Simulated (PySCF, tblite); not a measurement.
**C₆H₁₄BBr, a cluster of ions as drawn: infrared bands, interaction energy, NMR shifts and electronic excitations**

What infrared bands, interaction energy, NMR shifts and electronic excitations should one expect for `C[C+](C)[C@@H]1C[C@@H]1Br` with `[BH4-]`?

Programs: tblite 0.8.0 and PySCF 2.14.0. All values are calculated, for the isolated system unless a continuum is named. Atoms count from 0, parts from 1.

## 1. The system as given

22 atoms, charge 0, multiplicity 1; geometry: rigid parts in contact. Parts: 1 = atoms 0–16, `C[C+](C)[C@@H]1C[C@@H]1Br`, charge 1; 2 = atoms 17–21, `[BH4-]`, charge -1.

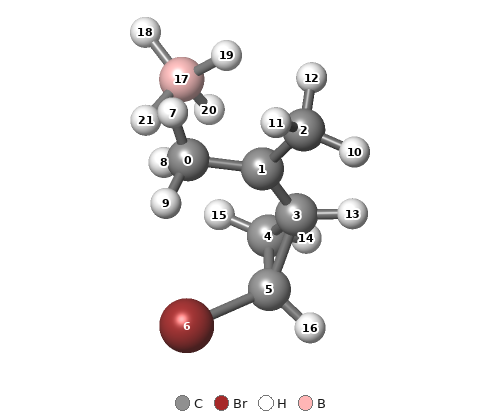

The starting geometry (carbon grey, bromine red, hydrogen white, boron pink), atoms numbered.

## 2. Docking the parts with GFN2-xTB

The job: settings as JSON, then the geometry in Å.

```
{"job": {"kind": "dock", "xc": "GFN2-xTB", "basis": "xTB"}, "charge": 0, "multiplicity": 1, "parts": [{"atoms": "0-16", "charge": 1, "multiplicity": 1}, {"atoms": "17-21", "charge": -1, "multiplicity": 1}]}
C     -1.227602     0.924200     0.536779
C     -0.652985    -0.166883    -0.229414
C     -1.513997    -0.870081    -1.180347
C      0.703640    -0.561928    -0.120835
C      1.559211    -0.362200     1.136323
C      1.904442     0.458591    -0.022649
Br     1.634638     2.346539    -0.049776
H     -2.314824     0.892966     0.545377
H     -0.837570     1.011582     1.548970
H     -0.936893     1.865362     0.039734
H     -0.964137    -1.403574    -1.951848
H     -2.247782    -0.198227    -1.625630
H     -2.101059    -1.613171    -0.627826
H      0.968930    -1.426658    -0.720380
H      2.200160    -1.192728     1.396339
H      1.091567     0.113024     1.986137
H      2.734261     0.183186    -0.660953
B     -0.978000    -0.755292     3.628224
H     -1.718906    -0.764497     4.608117
H     -1.468708    -1.444495     2.737377
H      0.119791    -1.209990     3.940597
H     -0.844178     0.398250     3.226548
```

Method: GFN2-xTB search for minima from random contacts, gas phase.

Command:

```bash
> OMP_NUM_THREADS=1 python cluster_run.py task.json out
```

This one command runs all jobs of the session in turn.

Standard output:

```text
step      E/eV     max force
  0    -684.47838    1.105
  1    -684.53476    0.632
  2    -684.57113    0.423
  3    -684.58981    0.424
  4    -684.61036    0.336
  5    -684.62916    0.458
  6    -684.65139    0.489
  7    -684.67112    0.472
  8    -684.69338    0.420
  9    -684.72360    0.611
 10    -684.77776    0.785
 11    -684.84202    0.844
 12    -684.91587    0.841
 13    -684.97799    0.483
 14    -685.02087    0.601
 15    -685.06323    0.657
 16    -685.10538    0.660
 17    -685.15298    0.780
 18    -685.18225    0.753
 19    -685.22720    0.496
 20    -685.24891    0.470
 21    -685.27773    0.502
 22    -685.29215    0.322
 23    -685.31732    0.317
 24    -685.33761    0.346
 25    -685.36407    0.420
 26    -685.38495    0.352
 27    -685.40764    0.298
 28    -685.42918    0.390
 29    -685.44965    0.346
 30    -685.46593    0.259
 31    -685.47679    0.225
 32    -685.48552    0.268
 33    -685.49606    0.253
 34    -685.50691    0.292
 35    -685.51931    0.361
 36    -685.53254    0.301
 37    -685.54438    0.265
 38    -685.55188    0.203
 39    -685.55598    0.150
 40    -685.55964    0.159
 41    -685.56394    0.175
 42    -685.56852    0.178
 43    -685.57270    0.164
 44    -685.57632    0.140
 45    -685.57993    0.145
 46    -685.58418    0.178
 47    -685.58890    0.170
 48    -685.59292    0.115
 49    -685.59538    0.098
 50    -685.59695    0.087
 51    -685.59853    0.104
 52    -685.60022    0.104
 53    -685.60187    0.125
 54    -685.60345    0.115
 55    -685.60511    0.092
 56    -685.60695    0.098
 57    -685.60887    0.103
 58    -685.61070    0.104
 59    -685.61239    0.100
 60    -685.61408    0.106
 61    -685.61605    0.103
 62    -685.61822    0.120
 63    -685.62029    0.118
 64    -685.62215    0.082
 65    -685.62397    0.095
 66    -685.62588    0.086
 67    -685.62827    0.119
 68    -685.63126    0.148
 69    -685.63511    0.174
 70    -685.63927    0.191
 71    -685.64361    0.191
 72    -685.64658    0.167
 73    -685.65081    0.146
 74    -685.65507    0.163
 75    -685.65930    0.147
 76    -685.66260    0.136
 77    -685.66566    0.140
 78    -685.66812    0.120
 79    -685.67084    0.102
 80    -685.67256    0.085
 81    -685.67380    0.077
 82    -685.67489    0.072
 83    -685.67628    0.084
 84    -685.67794    0.093
 85    -685.67923    0.072
 86    -685.68020    0.055
 87    -685.68087    0.060
 88    -685.68133    0.075
 89    -685.68180    0.057
 90    -685.68221    0.047
 91    -685.68269    0.048
 92    -685.68296    0.055
 93    -685.68338    0.054
 94    -685.68371    0.042
 95    -685.68405    0.037
 96    -685.68429    0.034
 97    -685.68447    0.026
 98    -685.68463    0.027
 99    -685.68482    0.038
100    -685.68504    0.044
101    -685.68526    0.031
102    -685.68546    0.030
103    -685.68566    0.032
104    -685.68588    0.038
105    -685.68615    0.045
106    -685.68646    0.039
107    -685.68676    0.041
108    -685.68706    0.035
109    -685.68738    0.044
110    -685.68774    0.037
111    -685.68808    0.037
112    -685.68839    0.033
113    -685.68867    0.036
114    -685.68895    0.033
115    -685.68924    0.041
116    -685.68953    0.037
117    -685.68980    0.037
118    -685.69011    0.052
119    -685.69046    0.052
120    -685.69084    0.042
121    -685.69120    0.041
122    -685.69147    0.032
123    -685.69170    0.030
124    -685.69189    0.028
125    -685.69204    0.029
126    -685.69215    0.023
127    -685.69224    0.020
128    -685.69233    0.019
129    -685.69241    0.021
130    -685.69249    0.020
131    -685.69256    0.022
132    -685.69262    0.018
133    -685.69268    0.015

distinct minima (kcal/mol above the lowest): 0.00 0.59
binding energy -129.439 kcal/mol
```

Wall time 7.5 s (1 thread of Intel Xeon 6975P-C, shared host).

Step by step:

```
step  energy from step 0 (eV)  largest force (eV/Å)
   0                   0.0000                1.1051
   5                  -0.1508                0.4588
  10                  -0.2994                0.7849
  15                  -0.5848                0.6561
  20                  -0.7705                0.4702
  25                  -0.8857                0.4197
  30                  -0.9875                0.2586
  35                  -1.0409                0.3612
  40                  -1.0813                0.1595
  45                  -1.1015                0.1453
  50                  -1.1186                0.0875
  55                  -1.1267                0.0913
  60                  -1.1357                0.1067
  65                  -1.1456                0.0942
  70                  -1.1609                0.1906
  75                  -1.1809                0.1463
  80                  -1.1942                0.0850
  85                  -1.2008                0.0720
  90                  -1.2038                0.0472
  95                  -1.2057                0.0365
 100                  -1.2067                0.0437
 105                  -1.2078                0.0446
 110                  -1.2094                0.0379
 115                  -1.2109                0.0400
 120                  -1.2125                0.0424
 125                  -1.2137                0.0289
 130                  -1.2141                0.0196
 133                  -1.2143                0.0141
```

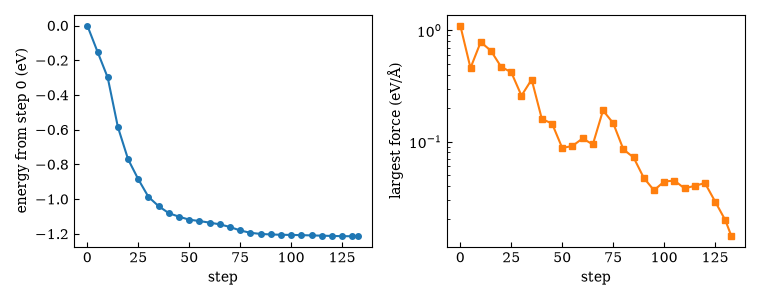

Energy and largest force along the relaxation.

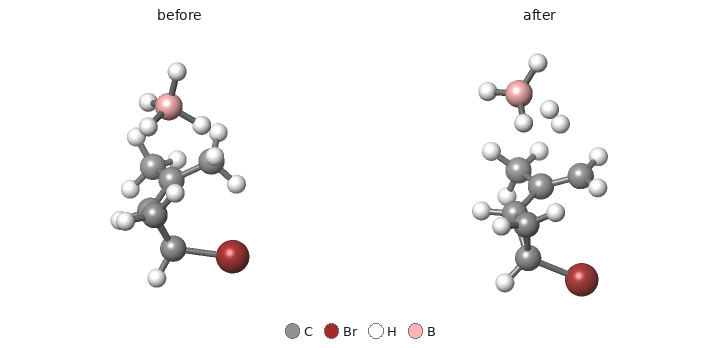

Before and after, at one scale.

Distances of close pairs at the start and the end, largest changes first:

```
   bond  before (Å)  after (Å)  change (Å)
  C0–H8       1.088      2.205      +1.117
 H8–H21       1.786      0.847      -0.940
B17–H21       1.229      1.641      +0.412
  C0–C1       1.452      1.330      -0.122
  C3–C5       1.579      1.509      -0.070
  C1–C3       1.417      1.483      +0.066
B17–H18       1.229      1.172      -0.057
B17–H19       1.229      1.172      -0.057
```

Bonds of the start that broke: C0–H8, B17–H21.

Contacts between the parts in the structure taken on (a selection, picked against the atoms' radii; other short pairs can be missing):

```
   atoms  distance (Å)  kind (by distance and angle)  angle (°)
H8···H21          0.85              bonding distance          –
```

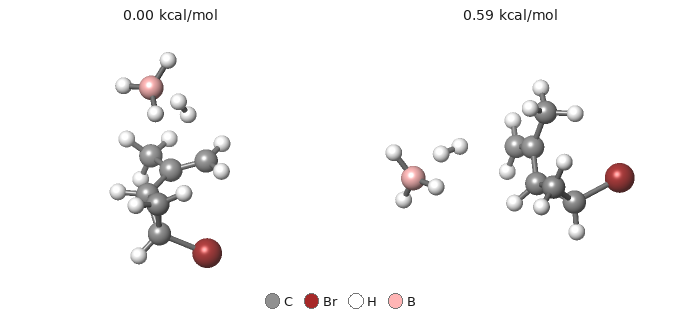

The minima found from 4 starts, with xTB energies counted from the lowest.

## 3. Infrared spectrum: GFN2-xTB

The job: settings as JSON, then the geometry in Å.

```
{"job": {"kind": "ir", "xc": "GFN2-xTB", "basis": "xTB"}, "charge": 0, "multiplicity": 1, "parts": [{"atoms": "0-16", "charge": 1, "multiplicity": 1}, {"atoms": "17-21", "charge": -1, "multiplicity": 1}]}
C     -1.032946     1.240012     0.219722
C     -0.610426     0.092360    -0.303735
C     -1.490566    -0.754174    -1.172693
C      0.742148    -0.473861    -0.082660
C      1.666060    -0.002810     1.011340
C      2.003036     0.288247    -0.409229
Br     1.908895     2.096663    -1.056829
H     -2.016842     1.619495    -0.000108
H     -1.593290     0.237586     2.102386
H     -0.412260     1.877849     0.825385
H     -1.019034    -0.914102    -2.142212
H     -2.455694    -0.280560    -1.327793
H     -1.646427    -1.729698    -0.711825
H      0.794750    -1.530316    -0.324943
H      2.258958    -0.736224     1.537606
H      1.337014     0.811790     1.637589
H      2.821066    -0.230829    -0.888788
B     -1.164002    -1.234965     4.027086
H     -2.001529    -0.889151     4.770267
H     -1.320261    -2.224379     3.418642
H     -0.070428    -0.842886     4.182101
H     -1.588225    -0.196074     2.829553
```

Level: GFN2-xTB harmonic vibrations, gas phase.

Standard output:

```text
mode    cm-1     km/mol
  1     -14.5      1.57
  2      12.7      6.24
  3      25.9      1.17
  4      44.4      1.31
  5      67.7      4.00
  6     121.4      4.86
  7     140.7      5.92
  8     157.7      1.50
  9     176.8     82.39
 10     218.4      5.04
 11     295.5      7.41
 12     316.5      0.33
 13     389.4      1.49
 14     487.7      1.74
 15     512.5     18.05
 16     522.3     38.73
 17     549.8     21.69
 18     565.0      2.93
 19     597.6      3.59
 20     689.0      8.18
 21     705.1      0.98
 22     748.2      0.16
 23     782.1      1.11
 24     862.3      1.99
 25     901.2    159.57
 26     943.6      1.33
 27     952.4      5.09
 28     962.9    348.14
 29    1000.4      9.28
 30    1019.6      2.54
 31    1037.3      4.32
 32    1045.4      0.33
 33    1068.2      0.88
 34    1073.5      1.51
 35    1104.4      2.48
 36    1174.7     30.23
 37    1181.3     35.17
 38    1209.5     43.40
 39    1227.9     12.34
 40    1282.6     16.19
 41    1382.6      5.95
 42    1401.9     16.05
 43    1421.6      1.43
 44    1459.4     14.69
 45    1477.4      5.76
 46    1483.5      6.45
 47    1694.2     47.72
 48    2274.5    737.01
 49    2611.3      3.49
 50    2649.2    169.39
 51    2651.1    166.60
 52    2999.3     23.29
 53    3012.7     13.00
 54    3030.4     13.29
 55    3054.3      5.23
 56    3055.7     22.71
 57    3088.7      8.08
 58    3108.1      0.46
 59    3110.5     19.89
 60    3129.9     41.65
```

Wall time 1.5 s (1 thread of Intel Xeon 6975P-C, shared host); peak memory 0.19 GiB.

The strongest bands and the atoms that carry them:

```
cm⁻¹  km/mol                                   atoms
 177    82.4             H8 36 %, H21 28 %, H18 15 %
 901   159.6               H9 36 %, H7 34 %, C0 17 %
 963   348.1  H20 26 %, H19 25 %, H18 22 %, B17 10 %
2274   737.0                       H21 52 %, H8 44 %
2649   169.4            H20 46 %, H19 42 %, B17 11 %
2651   166.6  H18 58 %, H19 18 %, H20 13 %, B17 11 %
```

Strongest bands of the parts alone (cm⁻¹, km/mol): part 1: 1230 (119), 1321 (107), 1332 (242); part 2: 2037 (773), 2038 (773), 2039 (773).

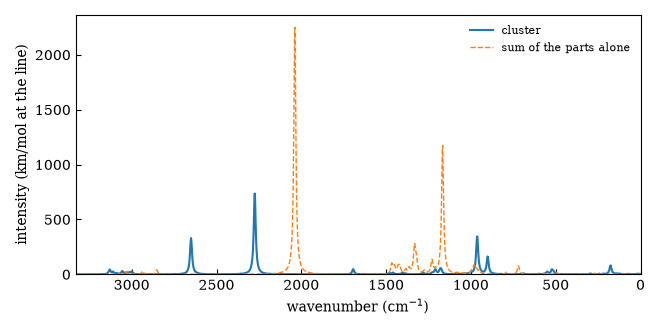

Infrared spectrum, unscaled, lines 14 cm⁻¹ wide, with the parts alone dashed.

On forming the cluster at 298.15 K and 1 atm (harmonic, kcal/mol): zero-point energy -1.90, all enthalpy terms beyond the electronic energy -1.70, −TΔS +7.51. 1 imaginary mode is left out of these sums, so they are rough.

(Continued in part 2 of 4.)
